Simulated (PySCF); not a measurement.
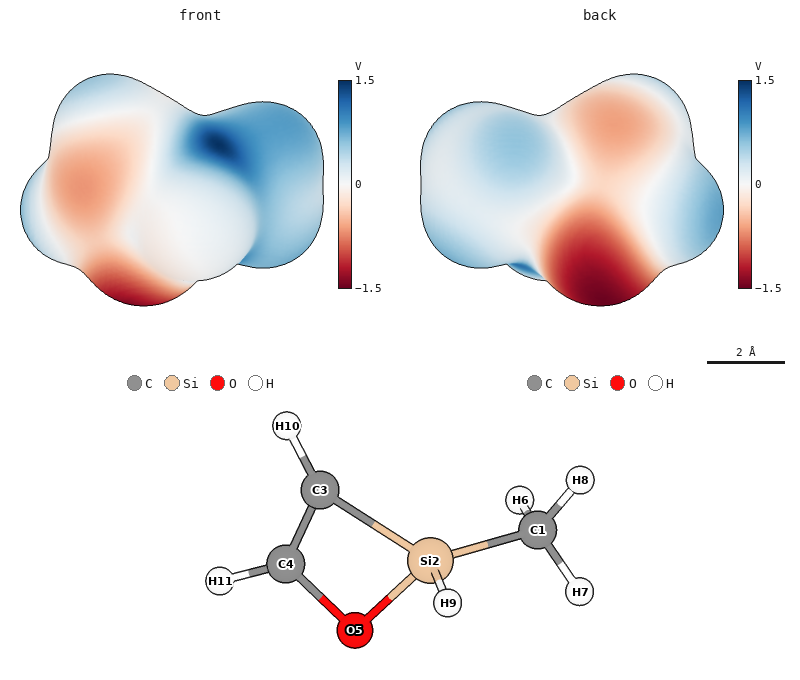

The picture shows: C3H6OSi. The molecular electrostatic potential painted on the density surface at 0.001 e/bohr³, seen from the front and from behind; the colour scale runs from red (negative) to blue (positive). The bare structure is drawn below in the same view.

Geometry: GFN2-xTB.

These are results of PBE0/pcSseg-1, SCF density, gas phase, non-relativistic (PySCF), not measurements.

```json
{"atom": "C", "x (Å)": "-1.7983", "y (Å)": "-0.2040", "z (Å)": "-0.3082"}
{"atom": "Si", "x (Å)": "-0.1681", "y (Å)": "0.4249", "z (Å)": "0.4064"}
{"atom": "C", "x (Å)": "1.3805", "y (Å)": "-0.6563", "z (Å)": "0.3857"}
{"atom": "C", "x (Å)": "1.8308", "y (Å)": "0.1782", "z (Å)": "-0.5509"}
{"atom": "O", "x (Å)": "0.8498", "y (Å)": "1.1174", "z (Å)": "-0.7855"}
{"atom": "H", "x (Å)": "-1.6345", "y (Å)": "-0.8834", "z (Å)": "-1.1395"}
{"atom": "H", "x (Å)": "-2.4004", "y (Å)": "0.6250", "z (Å)": "-0.6673"}
{"atom": "H", "x (Å)": "-2.3704", "y (Å)": "-0.7278", "z (Å)": "0.4496"}
{"atom": "H", "x (Å)": "-0.2888", "y (Å)": "1.3676", "z (Å)": "1.5107"}
{"atom": "H", "x (Å)": "1.8660", "y (Å)": "-1.4969", "z (Å)": "0.8375"}
{"atom": "H", "x (Å)": "2.7389", "y (Å)": "0.2581", "z (Å)": "-1.1245"}
```

Which sites attract a positive test charge, and which a negative one?

Answer. A positive charge is drawn to the negative regions and a negative charge to the positive ones. The most negative region (about −1.4 V) lies over O5, the most positive (about +1.3 V) over Si2. O5 is a likely acceptor of a hydrogen bond.

Cost: the PBE0/pcSseg-1 NMR shielding run behind this (11 atoms in its input) took 15 s of wall time on one thread of Arm Neoverse V1, with a peak memory of 0.56 GiB. The host was shared with other jobs, which can slow a run.
